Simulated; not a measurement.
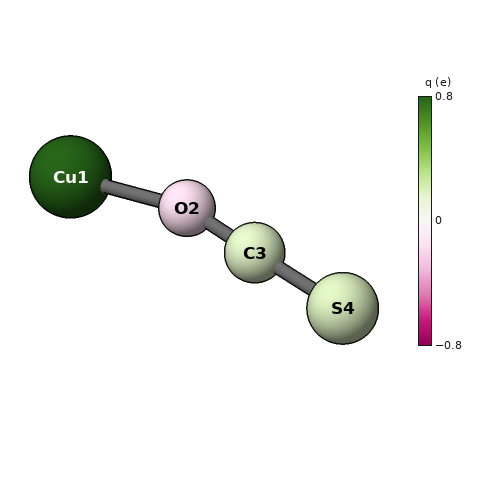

Atoms are coloured by their Mulliken charges. The species has charge +1 and is a spin singlet. Computed geometry: PBE-D4/def2-SVP optimisation. No frequency run is at hand to confirm it as a minimum. Other spin states may lie lower. Level of theory: RKS PBE-D4/def2-SVP.

Give the Mulliken charges atom by atom.

| atom | value (e) |
| --- | --- |
| Cu1 | 0.80 |
| O2 | −0.16 |
| C3 | 0.18 |
| S4 | 0.19 |

Mulliken values depend strongly on the basis set and can even reverse the polarity of a bond.

The run behind this (4 atoms in its input) took 2.5 s of wall time on 4 threads of Intel Xeon 6975P-C. The host was shared, and the program was a development build.
